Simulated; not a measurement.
# Neighbours in NaI, shell by shell

NaI (space group P4/nmm, No. 129), with a = 5.573 Å and c = 4.372 Å. This is the relaxed structure, by PBEsol.

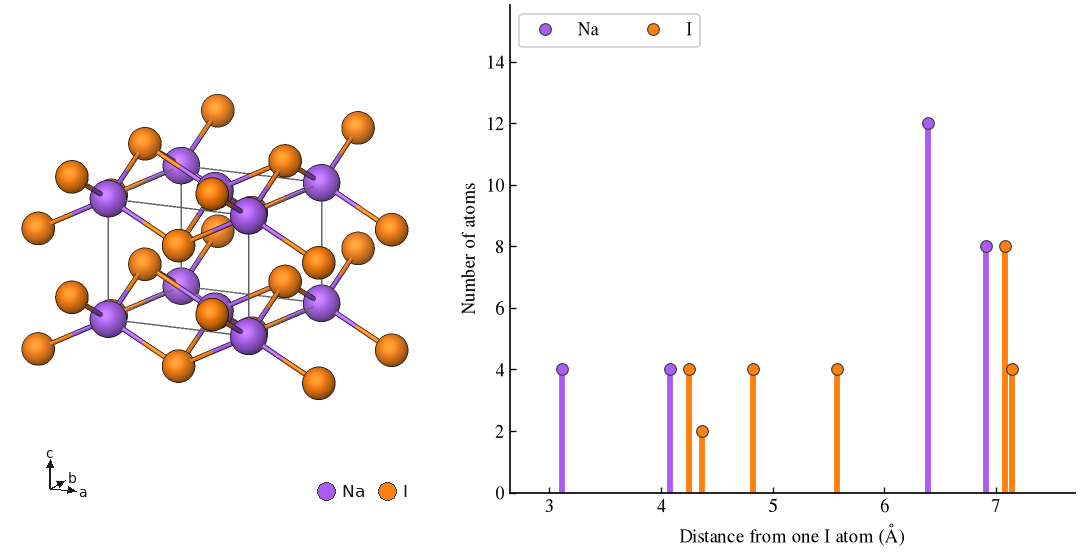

Counting outward from one I, the atoms come in shells: 4 Na at 3.11 Å, 4 Na at 4.08 Å, 4 I at 4.25 Å and 2 I at 4.37 Å. A pair distribution function has its peaks at these distances, each broadened by the atoms' motion. The nearest other I atoms lie 4.25 Å away, 1.36 times as far as the first shell.

| distance (Å) | element | atoms |
| --- | --- | --- |
| 3.115 | Na | 4 |
| 4.080 | Na | 4 |
| 4.249 | I | 4 |
| 4.372 | I | 2 |
| 4.824 | I | 4 |
| 5.573 | I | 4 |
| 6.390 | Na | 12 |
| 6.907 | Na | 8 |
| 7.083 | I | 8 |
| 7.146 | I | 4 |

The structure was constructed for the calculation and doesn't come from an experiment.

The run (cell relaxation, PBEsol, NaI, 4 atoms, k-mesh 6×4×4, cutoff 420 eV) took 12 s on 4 threads of Intel Xeon Platinum 8375C at 2.90GHz (Ice Lake), shared host.
